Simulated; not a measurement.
## CmPd3: band-structure calculation (part 1 of 2)

The run: band-structure calculation of CmPd3 (Pm-3m, 8 atoms in the cell). Method and program: DFT PBE+U, scalar-relativistic, plane waves, PAW, Ueff = 4 eV on Cm f, spin-polarised.

Figures and captions count atoms from 1; the log counts them from 0 in places.

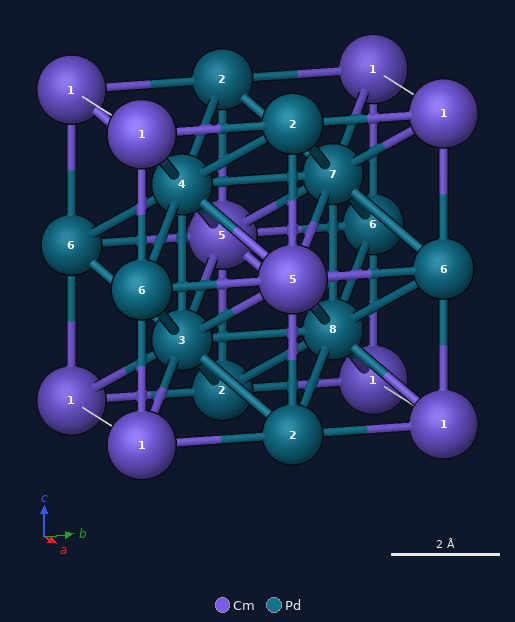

Fig. 1: The input geometry (ball-and-stick view of the reduced cell, seen slightly off an axis; atoms are numbered from 1 in the order of the input).

## Input
```yaml
crystal:
  lattice:
    - [4.1830769754, 0.0, 0.0]
    - [0.0, 4.1830769754, 4.1830769754]
    - [0.0, 0.0, 8.3661539507]
  atoms:
    - { symbol: Cm, position: [0.0, 0.0, 0.0], spin: 7.5 }
    - { symbol: Pd, position: [0.0, 0.5, 0.0] }
    - { symbol: Pd, position: [0.5, 0.5, 0.75] }
    - { symbol: Pd, position: [0.5, 0.0, 0.25] }
    - { symbol: Cm, position: [0.0, 0.0, 0.5], spin: -7.5 }
    - { symbol: Pd, position: [0.0, 0.5, 0.5] }
    - { symbol: Pd, position: [0.5, 0.5, 0.25] }
    - { symbol: Pd, position: [0.5, 0.0, 0.75] }
basis:
  ecutwfc: 420
  ecutrho_ratio: 4
kpoints:
  mp_grid: { grid: [8, 8, 4] }
  band_path:
    path:
      - [[0.0, 0.0, 0.0], [0.0, 0.5, 0.0], [0.5, 0.5, 0.0], [0.0, 0.0, 0.0], [0.5, 1.0, 1.0], [0.0, 0.5, 0.0]]
      - [[0.5, 1.0, 1.0], [0.5, 0.5, 0.0]]
    npoints: 14
hamiltonian:
  xc: pbe
  hubbard: { sites: [{ species: Cm, l: f, u_eff: 4.0 }] }
scf:
  occupations: { method: gaussian, width: 0.05 }
  lower_state_search: "off"
  n_extra_bands: 53
output:
  forces: true
  stress: true
  eigenvalues: true
  populations: true
  hubbard: { sites: [{ species: Cm, l: f }] }
  dos: { projected: true, de: 0.02, nscf_kmesh: { grid: [12, 12, 6] } }
  bader: true
  write_density: true
  write_potential: true
  elf: true
  volumetric_format: npy
magnetization:
  spin_polarized: true
checkpoint:
  read: start.run
  write: ck
  compress: false
  write_wavefunctions: false
  write_every: 100000
```

Launched with:
```bash
dft run input.yaml --threads 2 --pin off --max-ram 2662MiB --backend cpu --events-out ev --progress --plain --runs-dir out
```

## What the program printed
```
Warning: checkpoint.read: spin seed differs: saved 3e040df56b16…, current 81ad9e36e3ac…; the loaded state replaces the seed-built initial guess (but the starting_ns of a DFT+U solve that opens without the state's occupation matrices), so the run may converge into the producing seed's basin, or, where the symmetry group that follows from this deck's starting moments and starting_ns does not hold the saved magnetisation, lose that magnetisation at its first build. Where atoms have moved since the state was saved, this difference can also decide whether moments are moved with them. A self-consistent run of this deck without the state starts from its starting moments and, under a DFT+U term, its starting_ns
Cm: projections on atomic orbitals take those of the free atom [Xe 4f14 5d10] 5f7 6s2 6p6 6d1 7s2, of charge +0.00 (hamiltonian.pseudopotentials.projection_atoms); the dataset's partial waves leave at most 1.5e-4 of an orbital's norm unspanned inside its sphere
Pd: projections on atomic orbitals take those of the free atom [Ar 3d10] 4s2 4p6 4d10, of charge +0.00 (hamiltonian.pseudopotentials.projection_atoms); the dataset's partial waves leave at most 1.0e-5 of an orbital's norm unspanned inside its sphere
scf.n_extra_bands = 53 over 72 filled bands (N_el = 144.0): the run solves 125 bands
Engine: dft, aarch64-unknown-linux-gnu
Pseudopotentials: kind: paw
Pseudopotential: Cm, paw, valence charge 18, recommended cutoff 420 eV (normal), Cm.paw
Pseudopotential: Pd, paw, valence charge 18, recommended cutoff 420 eV (normal), Pd.paw
Functional definition: PBE
  parameter kappa = 0.804
  parameter beta = 0.06672455060314922
  exchange = pbe_x(kappa = kappa, mu = beta*pi^2/3)
  correlation = pbe_c(beta = beta)
Crystal: 8 atoms, lattice volume = 146.392 Å³
Basis set: ecut = 420 eV, 2817 PW (Γ), exchange–correlation on 60×80×120 points (8 copies of the dense FFT grid, shifted against one another)
Bands: 125, of which v1, the nominal top of the filled ones, is band 72 counted from 1 (71 counted from 0)
Symmetry: 16 space group operations
Space group: P4/mmm (ITA 123), of the structure as read, at distance tolerance 5.3e-5 Å
Magnetic group: BNS 123.349 (UNI 1009), of the structure as read, at distance tolerance 5.3e-5 Å
k-points: 45 of 256
Non-local potential: Cm, projectors of the file, l = 0: 3, l = 1: 2, l = 2: 2, l = 3: 3
Non-local potential: Pd, projectors of the file, l = 0: 2, l = 1: 2, l = 2: 2, l = 3: 1
PAW form: soft (Blöchl's): semilocal exchange-correlation on the pseudo side does not see the compensation charge
PAW one-centre angular grid: Cm, 590 points (default); XC on 64 Gauss nodes
PAW one-centre angular grid: Pd, 590 points (default); XC on 64 Gauss nodes
Initial density: read from a saved state, or passed on in memory by an earlier SCF of this step, an earlier step, the calling program or the single point that the run made first
Stability of the state it starts from, as read at its close in the collinear treatment: not read, because at the end of the SCF the Hubbard occupations were still held fixed (held_rows); its run was given moments
Starting moments: Σ|m| = 15 μB on 2 of 8 sites; this step starts from the density that it was given
Initial wavefunctions: pseudopotential atomic-orbital guess
Functional: x = pbe(κ = 0.804, μ = 0.2195149727645171), c = pbe(β = 0.06672455060314922)
the translation (0, 0, 0.5) carries every atom to within crystal.symmetry.tolerance of an atom of its element with the starting moment reversed, but both spin channels are solved: the run starts from a saved state that isn't shown to keep it, or this solve from the single point that its walk made first
iter 1 solved again at ethr=8.10e-9 eV; its pass at ethr=3.10e-3 eV (dr2=1.17e-5 eV) is discarded
SCF iter   1: F=—  HF=-74231.269788 eV  |F-HF|=—  |Δ(HF+E_count)|=         —  Δρ=1.10e-7 (↑1.10e-7 ↓1.07e-7)  dr2=4.49e-12  dr2_m=1.22e-11  M=0.000 μB ∫|m|=14.280 μB  β_m=0.30  ethr=8.10e-9  ⟨swp⟩=6.7  Hψ=84123  notcnv=0  defer=10
eigensolver tolerance schedule: the retry pair's looser diagonalisation over-reported the residual by 2599638.97 of it (diagonalisation noise at an unbounded share of the residual, at the tolerance the schedule requests for it); recorded, not acted on — ethr = c·dr2/N_el stays at c = 1.0e-1
preconditioner: auto → Resta (q_TF=auto, 2.721 Å⁻¹)  ε∞=4.4  [insulator: Δε(μ)=0.106 eV  Ē_g=16.022 eV  σ=0.050 eV  W_gap=0.75  n_scr=46 (ndim 8)  ℏωp=29.4 eV  f_vac=0.000  D(μ)=1.83/eV (n_scr^D=10)  ε∞_Penn≈4.4]
spin=Collinear: Resta preconditioning applied to the charge; magnetization (m = ρ↑ − ρ↓) channel mixes plain (no charge-response kernel on spin).
SCF iter   2: F=-74231.269786 eV  HF=-74231.269786 eV  |F-HF|=2.91e-11  |Δ(HF+E_count)|=   2.13e-6  Δρ=4.17e-8 (↑4.17e-8 ↓3.96e-8)  dr2=1.56e-12  dr2_m=1.20e-12  M=-0.000 μB ∫|m|=14.280 μB  ethr=1.00e-12  ⟨swp⟩=12.6  Hψ=57295  notcnv=0
SCF 1 converged in 2 iterations: F = -74231.269786 eV  dr2 = 1.56e-12
  greatest PAW one-centre occupation: 0.999 electrons in one spin orbital (limit 2), on the Pd atom at site 7 (counted from 0), in its partial waves of l = 0
NSCF: frozen V_eff on 86 k-points
the translation (0, 0, 0.5) carries every atom to within crystal.symmetry.tolerance of an atom of its element with the starting moment reversed, but both spin channels are solved: the SCF whose density it solves on was not solved under it
NSCF: frozen V_eff on 112 k-points
the translation (0, 0, 0.5) carries every atom to within crystal.symmetry.tolerance of an atom of its element with the starting moment reversed, but both spin channels are solved: the SCF whose density it solves on was not solved under it
SCF converged after 2 iterations
Magnetization: -0.0000 μB (72.0000 up, 72.0000 down)
Absolute magnetization: 14.2870 μB (∫|ρ↑−ρ↓|, with the PAW one-centre terms)
Spin contamination: 7.0500 ħ² per cell (⟨S²⟩ above its minimum at these occupations)
Per-site moments (μB) at R_I (Å): [(6.818516412838768, 1.220126364399102), (-3.59997773887627e-9, 1.220126364399102), (1.6736424064067757e-10, 1.220126364399102), (1.6736482566034435e-10, 1.220126364399102), (-6.818516411598091, 1.220126364399102), (-3.5999791649400084e-9, 1.220126364399102), (1.6736428031058155e-10, 1.220126364399102), (1.673647934545134e-10, 1.220126364399102)]
Free energy (F): -74231.269786 eV
Harris-Foulkes:  -74231.269786 eV  (|F-HF|=2.91e-11)
Internal energy: -74231.267499 eV  (E = F + TS)
E sigma→0 (E₀):  -74231.268642 eV
Entropy (-TS):   -0.002287 eV (-0.286 meV/atom)
Fermi energy:    17.904040 eV
--- Per-component energies (eV) ---
  E_band       = -837.653207
  E_kinetic    = 3808.954727
  E_local      = -14645.068983  (includes V_loc(G=0)·N_el)
  E_nonlocal   = 2862.648475
  E_hartree    = 5879.188203
  E_xc         = -1368.209593
  E_vxc        = -1659.421208  (∫ρ·V_xc dr)
  E_hubbard    = 0.491677  (on-site DFT+U / exact-exchange correction)
  E_vhub       = -27.439570  (the Hubbard potential's part of the band-sum identity)
  E_paw        = -50314.850847  (= ΣΔE_a)
  E_vpaw       = -2935.704182  (= ΣTr[D̂ρ^β])
  E_aug_tail   = 0.001249  (compensation charges beyond the density's cutoff)
  E_ewald      = -20454.422406
  E_smearing   = -0.002287  (= −TS)
  E_closure    = 0.000000  (closes the sum)
  Σ components = -74231.269786   (vs F -74231.269786, Δ=0.00e0)
--- Forces (eV/Å), atoms counted from 1 ---
  atom   1  Cm     0.00000000    -0.00000000    -0.00000000
  atom   2  Pd     0.00000000     0.00000000    -0.00000000
  atom   3  Pd     0.00000000    -0.00000000    -0.00000000
  atom   4  Pd     0.00000000     0.00000000    -0.00000000
  atom   5  Cm    -0.00000000    -0.00000000    -0.00000000
  atom   6  Pd    -0.00000000     0.00000000    -0.00000000
  atom   7  Pd    -0.00000000     0.00000000     0.00000000
  atom   8  Pd    -0.00000000    -0.00000000     0.00000000
  max |Σ_I F_I| component: 2.58e-25 eV/Å
--- Stress (GPa, compression-positive) ---
       -0.002223      -0.000000       0.000000
       -0.000000       0.000625      -0.000000
        0.000000      -0.000000       0.000625
  P = ⅓ Tr σ = -0.0003 GPa (-0.003 kbar)
--- Band table (eV; the first three rows and the last of 90) ---
  k-point 0 ↑: bands = ["-65.7159", "-65.7030", "-65.7030", "-65.7015", "-65.6964", "-65.6953", "-33.1397", "-31.5523", "-31.5306", "-31.5296", "-31.5296", "-31.4992", "-31.4992", "-31.4986", "-31.4986", "-31.4900", "-31.4885", "-31.4885", "-31.4448", "-31.4006", "-31.3456", "-31.3244", "-31.3244", "-31.3235", "-31.2945", "-29.3137", "-3.1453", "-3.1453", "-3.0825", "-0.4435", "-0.4435", "-0.3634", "11.8171", "13.4718", "13.4718", "13.5281", "13.5304", "13.5315", "13.5411", "13.6221", "13.6221", "13.6935", "13.9600", "14.0421", "14.0439", "14.0439", "14.9699", "15.0809", "15.0809", "15.3050", "15.4407", "15.5934", "15.5934", "15.6874", "15.7488", "15.8184", "15.8184", "15.8989", "15.8989", "15.9115", "16.1197", "16.4491", "16.4491", "16.5976", "16.8050", "17.0539", "17.0681", "17.1634", "17.5010", "17.9296", "17.9301", "17.9301", "20.1499", "20.1499", "21.2364", "21.2364", "21.2616", "21.3864", "21.3864", "21.4845", "21.4845", "21.6274", "21.6304", "21.6888", "21.7679", "22.5937", "22.5937", "22.6113", "23.5943", "24.8009", "24.8696", "25.0899", "25.0899", "25.8235", "28.6243", "28.7441", "28.8934", "28.8934", "29.0403", "29.1655", "29.1655", "30.7222", "30.7402", "30.9188", "32.9074", "32.9895", "32.9895", "33.7799", "33.7799", "33.7882", "33.8466", "34.5486", "35.2170", "35.2170", "35.8603", "36.9895", "37.4810", "38.2562", "38.2838", "38.2838", "38.8375", "38.9602", "39.1135", "39.1135", "39.1315"]
  k-point 1 ↑: bands = ["-65.7146", "-65.7066", "-65.7021", "-65.6989", "-65.6973", "-65.6957", "-33.1409", "-31.5465", "-31.5279", "-31.5265", "-31.5210", "-31.5043", "-31.5005", "-31.5002", "-31.4978", "-31.4929", "-31.4913", "-31.4851", "-31.4526", "-31.3898", "-31.3418", "-31.3361", "-31.3263", "-31.3213", "-31.3004", "-29.3124", "-3.1592", "-3.1447", "-3.0829", "-0.4681", "-0.4462", "-0.3642", "12.2285", "13.3950", "13.4306", "13.4824", "13.5336", "13.5399", "13.5474", "13.6788", "13.8006", "13.8959", "14.1159", "14.2040", "14.2574", "14.2865", "14.5420", "14.8634", "15.1511", "15.1561", "15.2310", "15.2825", "15.4303", "15.5981", "15.6213", "15.8154", "15.9768", "15.9830", "16.0075", "16.0632", "16.2886", "16.5000", "16.5097", "16.5502", "16.9662", "17.0548", "17.0841", "17.2725", "17.5051", "17.5489", "17.5650", "17.8237", "20.0774", "20.3101", "20.4599", "20.6077", "21.1748", "21.3113", "21.4517", "21.4637", "21.5773", "21.6459", "21.6643", "21.6717", "22.0753", "22.1009", "22.3457", "23.3144", "23.9221", "24.3784", "24.7435", "24.9922", "25.8329", "26.1514", "28.1939", "28.5725", "28.8363", "28.8611", "29.3347", "29.4688", "29.9576", "31.2757", "31.4661", "31.7279", "31.8330", "32.5664", "32.8262", "32.8331", "33.1440", "33.2165", "33.9614", "34.2704", "35.7526", "36.1980", "36.2416", "36.6778", "37.1916", "37.6368", "37.7051", "38.1354", "38.2393", "38.3816", "38.9884", "38.9905", "39.2118"]
```

A run of the calculation behind this (8 atoms in its input, 2 SCF iterations) took 4.7 min of wall time on 2 threads (processor not recorded). The program was a development build.
